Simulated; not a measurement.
# The potential across Ta₂CS₂ MXene monolayer

Ta₂CS₂ MXene monolayer between vacuum on both sides (PBE-D3(BJ), 18 × 18 k-points in the plane). The curve is the electrostatic potential energy of an electron, averaged over planes parallel to the surface; zero is the Fermi level.

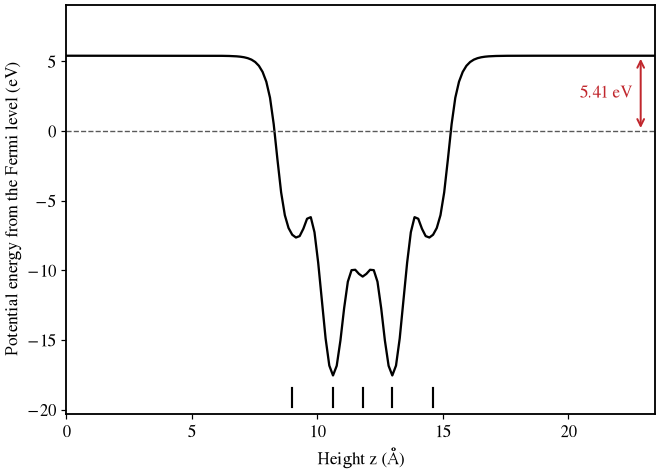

Away from the layers the potential is flat, and its height above the Fermi level is the work function: 5.41 eV on both faces. The ticks at the foot mark the five atomic layers, 5.6 Å from the first to the last. Near the atoms the curve depends on how their cores are smoothed; only its flat parts count here. Whether such a sheet can be made isn't tested here.

Unless a measurement is named, the values are calculated.

Cost of the run (SCF, bands and DOS, PBE-D3(BJ), Ta2CS2, 5 atoms, k-mesh 18×18×1, cutoff 420 eV): 17 s of wall time on 2 threads of Arm Neoverse V2, shared host.
